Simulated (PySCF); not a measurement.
# C2H8ClOPSi: what the fields show

```xyz
14

C    -2.0617   -0.8579   -0.1091
O    -1.1889    0.1518    0.3244
Si    0.2819    0.5492   -0.2094
P     0.8320    2.0834    1.3145
C     1.5315   -0.8997   -0.0317
Cl    1.1028   -2.2368   -1.1350
H    -1.5434   -1.8135   -0.1879
H    -2.4805   -0.6027   -1.0838
H    -2.8660   -0.9367    0.6219
H     0.2792    0.9067   -1.6353
H     0.0638    3.0909    0.7638
H     1.9715    2.4955    0.6478
H     1.5255   -1.3173    0.9739
H     2.5516   -0.6133   -0.2763
```

Geometry: GFN2-xTB.

All numbers below come from PBE0/pcSseg-1, SCF density, gas phase, non-relativistic (PySCF 2.14.0).

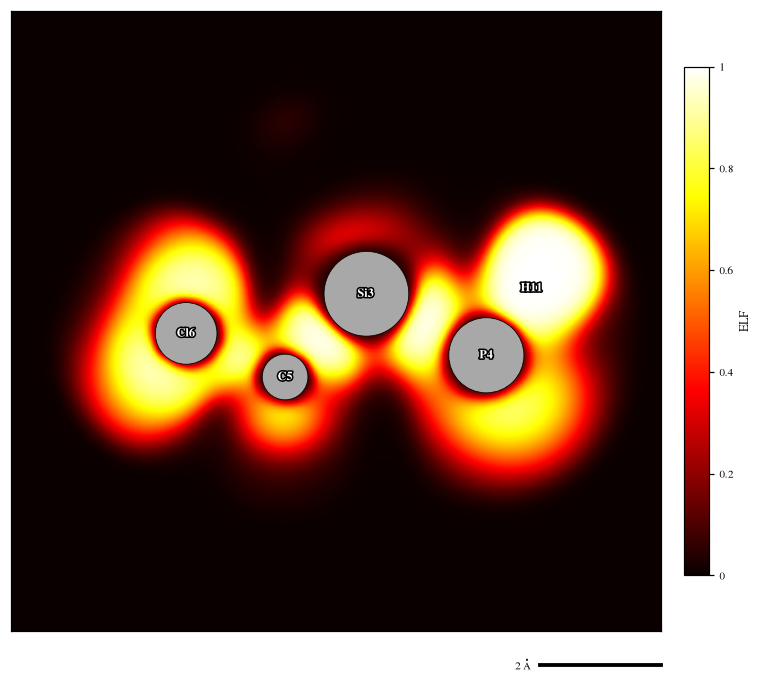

Figure 1. ELF on the plane of atoms Si3, C5 and Cl6. Grey discs cover the atomic cores.

Question: Describe what can be read from this map.

Answer: The plane passes through Si, P, C, Cl and H nuclei. C–Cl (1.79 Å): the ELF peaks at about 0.90 between the atoms, as expected for a shared electron pair. C–Si (1.92 Å): the ELF peaks at about 1 between the atoms: a covalent bond. Si–P (2.23 Å): the ELF peaks at about 0.95 between the atoms (a covalent bond). P–H (1.38 Å): the ELF climbs to about 1 towards the hydrogen, as it does in any bond to H. The ELF also peaks beside Cl6, away from the bonds: lone-pair regions.

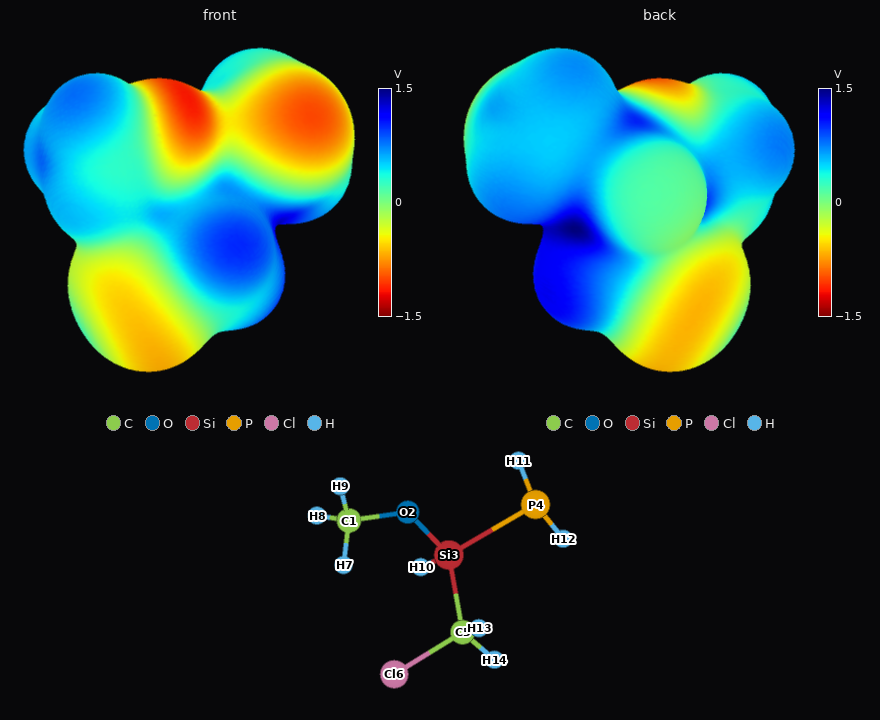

Figure 2. The electrostatic potential painted on the density surface at 0.002 e/bohr³, seen from the front and from behind; the colour scale runs from red (negative) to blue (positive). The bare structure is drawn below in the same view.

Question: Describe the electrostatic potential map.

Answer: The most negative region (about −1.1 V) lies over O2, the most positive (about +1.4 V) over Si3. Cl6 shows a σ-hole: about +0.2 V at the tip opposite its bond, against about −0.4 V on its flanks. O2 is a likely acceptor of a hydrogen bond.

Question: What dipole moment does the calculation give?

Answer: Its dipole moment is 0.72 D.

The PBE0/pcSseg-1 NMR shielding run behind this (14 atoms in its input) needed 32 s on one thread of Arm Neoverse V1, with a peak memory of 0.74 GiB. The host was shared with other jobs.
